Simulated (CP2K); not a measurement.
# C2H4BFO (SMILES CC1(F)BO1): a chain of runs

Wanted: a geometry optimisation (IPEA1-xTB), then a short trajectory (IPEA1-xTB) of C2H4BFO. 

The calculation is run with CP2K 2026.2.

**1. Starting point**

The species is C2H4BFO (9 atoms), meant as a singlet with charge 0. SMILES: `CC1(F)BO1`. Geometry: relaxed at GFN2-xTB. The run starts from this shape.

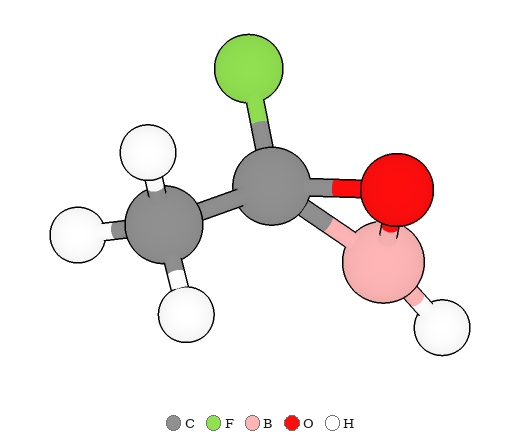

Viewed from a chosen angle; carbon grey, fluorine green, boron pink, oxygen red, hydrogen white.

**2. A structure relaxation at IPEA1-xTB (run 1)**

The input, molecule.inp:

```
&GLOBAL
 PROJECT_NAME molecule
 RUN_TYPE GEO_OPT
 PRINT_LEVEL LOW
&END GLOBAL

&FORCE_EVAL
 METHOD Quickstep
 &DFT
  CHARGE 0
  MULTIPLICITY 1
  &QS
   METHOD XTB
   EPS_DEFAULT 1.0E-10
   &XTB
    GFN_TYPE TBLITE
    &TBLITE
     METHOD IPEA1
    &END TBLITE
    CHECK_ATOMIC_CHARGES F
   &END XTB
  &END QS
  &POISSON
   PERIODIC NONE
   POISSON_SOLVER ANALYTIC
  &END POISSON
  &SCF
   SCF_GUESS ATOMIC
   EPS_SCF 1.0E-07
   MAX_SCF 150
   ADDED_MOS 8
   &DIAGONALIZATION
    ALGORITHM STANDARD
   &END DIAGONALIZATION
   &MIXING
    METHOD DIRECT_P_MIXING
    ALPHA 0.4
   &END MIXING
   &SMEAR ON
    METHOD FERMI_DIRAC
    ELECTRONIC_TEMPERATURE [K] 300
   &END SMEAR
  &END SCF
  &PRINT
   &MOMENTS
    PERIODIC F
    REFERENCE COM
    MAX_MOMENT 1
   &END MOMENTS
   &MULLIKEN OFF
   &END MULLIKEN
   &HIRSHFELD OFF
   &END HIRSHFELD
  &END PRINT
 &END DFT
 ! structure
 &SUBSYS
  &CELL
   ABC [angstrom] 19.1 19.2 20.4
   PERIODIC NONE
  &END CELL
  &COORD
   C      9.097935     8.989895     9.010745
   C      9.717875     9.911575    10.026285
   F     11.077695    10.025535     9.816985
   B      9.140165    10.505265    11.291595
   O      9.126675    11.209505    10.169055
   H      8.022305     8.958355     9.156205
   H      9.509295     7.990495     9.136025
   H      9.316415     9.336685     8.001585
   H      8.846855    10.604935    12.398415
  &END COORD
 &END SUBSYS
&END FORCE_EVAL

&MOTION
 &GEO_OPT
  OPTIMIZER BFGS
  MAX_ITER 100
  MAX_FORCE 4.5E-04
  RMS_FORCE 3.0E-04
 &END GEO_OPT
 ! extra output
 &PRINT
  &TRAJECTORY
   &EACH
    GEO_OPT 1
   &END EACH
  &END TRAJECTORY
  &FORCES ON
   &EACH
    GEO_OPT 1
   &END EACH
  &END FORCES
  &RESTART OFF
  &END RESTART
  &RESTART_HISTORY OFF
  &END RESTART_HISTORY
 &END PRINT
&END MOTION
```

Run with:

```sh
$ OMP_NUM_THREADS=1 cp2k.psmp molecule.inp > molecule.out
```

Output:

```text
CP2K| version string:                                       CP2K version 2026.2
[...]
 GLOBAL| Method name                                                        CP2K
[...]
 GLOBAL| Run type                                                        GEO_OPT
[...]
                             - Atoms:                                          9
[...]
                             - Spherical basis functions:                     33
[...]
 Number of electrons:                                                         28
[...]
  *** SCF run converged in    17 steps ***
[...]
 ENERGY| Total FORCE_EVAL ( QS ) energy [hartree]            -18.802349440752796
[...]
 OPT| Step number                                                              0
[...]
 OPT| Total energy [hartree]                                      -18.8023494408
[...]
 OPT| Step number                                                             16
[...]
 OPT| Total energy [hartree]                                      -18.8066392261
[...]
 OPT| Step number                                                             17
[...]
 OPT| Total energy [hartree]                                      -18.8066399496
[...]
 ***                    GEOMETRY OPTIMIZATION COMPLETED                      ***
[...]
  *** SCF run converged in     1 steps ***
[...]
  Fermi energy:                                                -0.26036161109364
[...]
 TB_DIPOLE| Moment [Debye]         -1.37405059      -1.55261575       0.20471451
 TB_DIPOLE| Derivative [a.u.]       0.00000000       0.00000000       0.00000000
 ENERGY| Total FORCE_EVAL ( QS ) energy [hartree]            -18.806639949564687
[...]
```

It took 1.3 s on 1 thread of Intel Xeon 6975P-C (Granite Rapids), shared host; peak memory 0.19 GiB.

Step by step:

```tsv
step	energy from the first frame kept (eV)	largest force (eV/Å)
1	0.0000	1.3552
2	-0.0408	0.4013
3	-0.0486	0.2137
4	-0.0518	0.0624
5	-0.0525	0.0569
6	-0.0529	0.0861
7	-0.0532	0.0687
8	-0.0535	0.0247
9	-0.0537	0.0308
10	-0.0538	0.0423
11	-0.0539	0.0299
12	-0.0540	0.0170
13	-0.0542	0.0377
14	-0.0544	0.0498
15	-0.0546	0.0417
16	-0.0547	0.0182
17	-0.0547	0.0067
18	-0.0547	0.0067
```

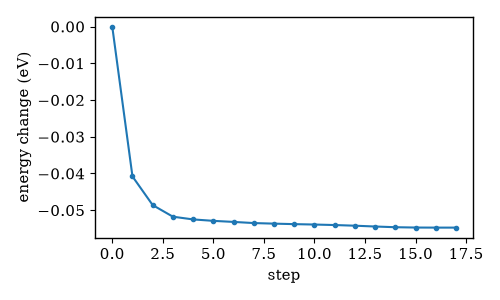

Energy along the run.

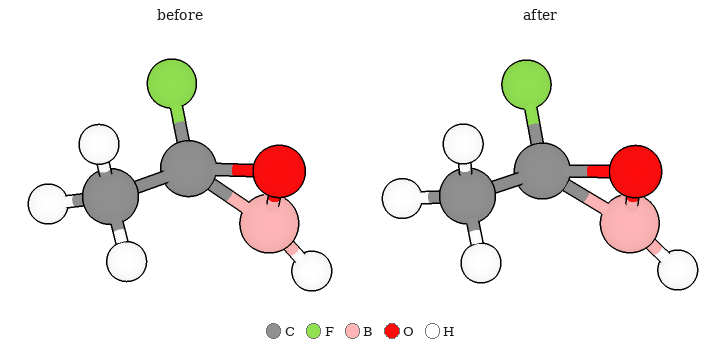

Before and after, at one scale.

After the run. Bond lengths: C1–C2 1.507 Å, C2–F3 1.367 Å, C2–B4 1.549 Å, C2–O5 1.493 Å, B4–O5 1.311 Å, C1–H6 1.089 Å, C1–H7 1.091 Å, C1–H8 1.091 Å, B4–H9 1.169 Å. Some angles: C1–C2–F3 109.4°, C1–C2–B4 131.4°, C1–C2–O5 112.6°, F3–C2–B4 119.2°, F3–C2–O5 107.9°, B4–C2–O5 51.0°, C2–B4–O5 62.3°, C2–O5–B4 66.7°, C2–C1–H6 110.5°, C2–C1–H7 108.5°.

**3. A short trajectory at IPEA1-xTB (NVE dynamics) (run 2)**

The input, mol.inp:

```
&GLOBAL
  PROJECT_NAME mol
  RUN_TYPE MD
  PRINT_LEVEL LOW
  SEED 1332
&END GLOBAL

&FORCE_EVAL
  METHOD QUICKSTEP
  &DFT
    ! Quickstep
    &QS
      METHOD XTB
      EPS_DEFAULT 1.0E-10
      &XTB
        GFN_TYPE TBLITE
        &TBLITE
          METHOD IPEA1
        &END TBLITE
        CHECK_ATOMIC_CHARGES F
      &END XTB
    &END QS
    &POISSON
      PERIODIC NONE
      POISSON_SOLVER ANALYTIC
    &END POISSON
    &SCF
      SCF_GUESS ATOMIC
      EPS_SCF 1.0E-07
      MAX_SCF 150
      ADDED_MOS 8
      &DIAGONALIZATION
        ALGORITHM STANDARD
      &END DIAGONALIZATION
      &MIXING
        METHOD DIRECT_P_MIXING
        ALPHA 0.4
      &END MIXING
      &SMEAR ON
        METHOD FERMI_DIRAC
        ELECTRONIC_TEMPERATURE [K] 300
      &END SMEAR
    &END SCF
    ! extra output
    &PRINT
      &MOMENTS
        PERIODIC F
        REFERENCE COM
        MAX_MOMENT 1
      &END MOMENTS
      &MULLIKEN OFF
      &END MULLIKEN
      &HIRSHFELD OFF
      &END HIRSHFELD
    &END PRINT
  &END DFT
  &SUBSYS
    ! vacuum box
    &CELL
      ABC 19 19.2 20.4
      PERIODIC NONE
    &END CELL
    &COORD
      C      9.052848     8.995560     8.979330
      C      9.689893     9.839295    10.053872
      F     11.020296     9.992209     9.780449
      B      9.086580    10.552122    11.290061
      O      9.081824    11.199412    10.150166
      H      7.979704     8.910962     9.146532
      H      9.499380     8.000588     9.011424
      H      9.238628     9.439623     7.999739
      H      8.769179    10.735429    12.400261
    &END COORD
  &END SUBSYS
&END FORCE_EVAL

&MOTION
  &MD
    ENSEMBLE NVE
    STEPS 30
    TIMESTEP 0.5
    TEMPERATURE 500
  &END MD
  ! extra output
  &PRINT
    &TRAJECTORY
      &EACH
        MD 1
      &END EACH
    &END TRAJECTORY
    &FORCES ON
      &EACH
        MD 1
      &END EACH
    &END FORCES
    &RESTART OFF
    &END RESTART
    &RESTART_HISTORY OFF
    &END RESTART_HISTORY
  &END PRINT
&END MOTION
```

Run with:

```sh
$ OMP_NUM_THREADS=1 cp2k.psmp -i mol.inp > mol.out 2>&1
```

Output:

```text
CP2K| version string:                                       CP2K version 2026.2
[...]
 GLOBAL| Method name                                                        CP2K
[...]
 GLOBAL| Run type                                                             MD
[...]
                             - Atoms:                                          9
[...]
                             - Spherical basis functions:                     33
[...]
 Number of electrons:                                                         28
[...]
  *** SCF run converged in    17 steps ***
[...]
 ENERGY| Total FORCE_EVAL ( QS ) energy [hartree]            -18.806639949474359
[...]
 MD| Step number                                                               1
[...]
  *** SCF run converged in    10 steps ***
[...]
  Fermi energy:                                                -0.25703313311909
[...]
 TB_DIPOLE| Moment [Debye]         -1.43388056      -1.45856332       0.41079652
 TB_DIPOLE| Derivative [a.u.]       0.00000791       0.00010949      -0.00001506
 ENERGY| Total FORCE_EVAL ( QS ) energy [hartree]            -18.796921185491566
[...]
 MD| Temperature [K]                             208.720374           323.550620
[...]
```

Wall time 1.6 s (1 thread of Intel Xeon 6975P-C (Granite Rapids), shared host); peak memory 0.19 GiB.

Steps, from the record of the run:

```tsv
step	potential energy change (eV)	largest force (eV/Å)	temperature (K)
0	0.0000	0.0067	500
2	0.0366	1.6587	460
4	0.1058	2.7249	385
6	0.1419	2.8115	345
8	0.1395	1.9843	347
10	0.1469	2.1450	338
12	0.1845	2.2416	298
14	0.2062	2.1492	275
16	0.1691	1.8796	315
18	0.1169	1.4810	371
20	0.1196	1.3357	368
22	0.1733	2.0041	310
24	0.2194	1.9674	260
26	0.2284	1.9276	249
28	0.2300	1.6280	247
30	0.2645	2.0495	209
```

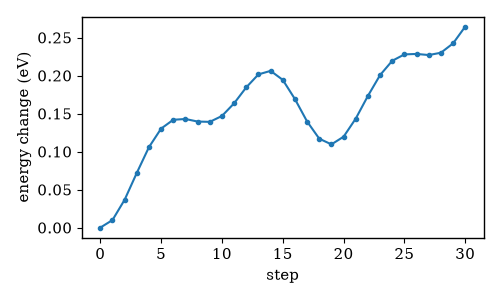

Energy along the run.

**4. Summary of results**

```
                                                   quantity         value
                  run 1, IPEA1-xTB: total energy at the end  -18.80664 Eh
run 1, IPEA1-xTB: dipole moment (from atomic charges alone)        2.08 D
       run 2, IPEA1-xTB: potential energy of the last frame  -18.79692 Eh
```

What this shows: The dipole (run 1, IPEA1-xTB) comes from point charges on the atoms alone, without atomic dipoles, so it is partial. The optimisation (run 1, IPEA1-xTB) took 17 steps and changed the energy by -0.117 eV. The run spans only 15 fs, so it is not equilibrated: the temperature averages 294 K over its second half, against 500 K at the start, as kinetic energy flows into the vibrations of a start near a minimum.
